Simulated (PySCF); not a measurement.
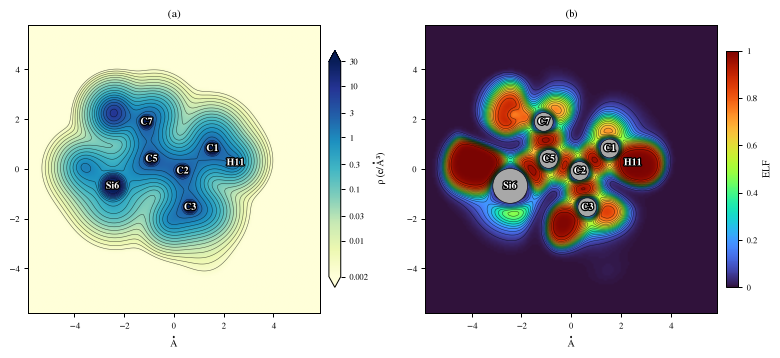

*C₅H₁₃FSi₂. (a) total electron density; (b) electron localisation function on the plane of atoms C1, C2 and C5. Grey discs cover the atomic cores in the ELF map.*

Geometry: GFN2-xTB.

These are results of PBE0/pcSseg-1, SCF density, gas phase, non-relativistic (PySCF 2.14.0), not measurements.

Input file:

```
{"job": {"kind": "nmr", "xc": "PBE0", "basis": "pcSseg-1"}, "charge": 0, "multiplicity": 1}
C     -0.646758    -1.888924     0.245095
C     -0.187555    -0.465426     0.406963
C     -1.231348     0.485693     0.881596
Si    -2.403691     1.006359    -0.535216
C      1.064915    -0.088007     0.119693
Si     1.681615     1.693626     0.250391
C      2.037985    -1.124392    -0.365905
F      3.338245    -0.679329    -0.324173
H     -0.422041    -2.260604    -0.754236
H     -0.139620    -2.538298     0.960398
H     -1.717325    -1.971529     0.411616
H     -1.817416     0.012376     1.671833
H     -0.770143     1.375876     1.306215
H     -1.624557     1.553880    -1.643311
H     -3.157366    -0.159960    -1.006254
H     -3.342338     2.000321    -0.011131
H      0.748774     2.577820    -0.463322
H      3.002879     1.835970    -0.346614
H      1.720794     2.082375     1.666188
H      2.012871    -2.031281     0.251071
H      1.843162    -1.399602    -1.411963
```

Command:

```sh
OMP_NUM_THREADS=1 python probes_run.py task.json out
```

**Describe what can be read from this map.**

- The section cuts through C, Si and H sites.
- C–C (1.34 Å): ρ is about 2.2 e/Å³ halfway; the ELF peaks at about 0.90 between the atoms (a multiple bond).
- C–Si (1.89 Å): the density is about 0.91 e/Å³ at the midpoint; the ELF peaks at about 0.95 between the atoms (localised, covalent bonding).
- C–H (1.09 Å): ρ is about 2 e/Å³ halfway; the ELF climbs to about 1 towards the hydrogen, as it does in any bond to H: a covalent bond by its length.
- C–C (1.49 Å): ρ is about 1.7 e/Å³ halfway; the ELF peaks at about 0.95 between the atoms: a shared electron pair.
- The ELF also peaks beside F8, away from the bonds: lone-pair regions.

The PBE0/pcSseg-1 NMR shielding run behind this (21 atoms in its input) took 96 s of wall time on one thread of Arm Neoverse N1, with a peak memory of 0.92 GiB. The host was shared with other jobs, which can slow a run.
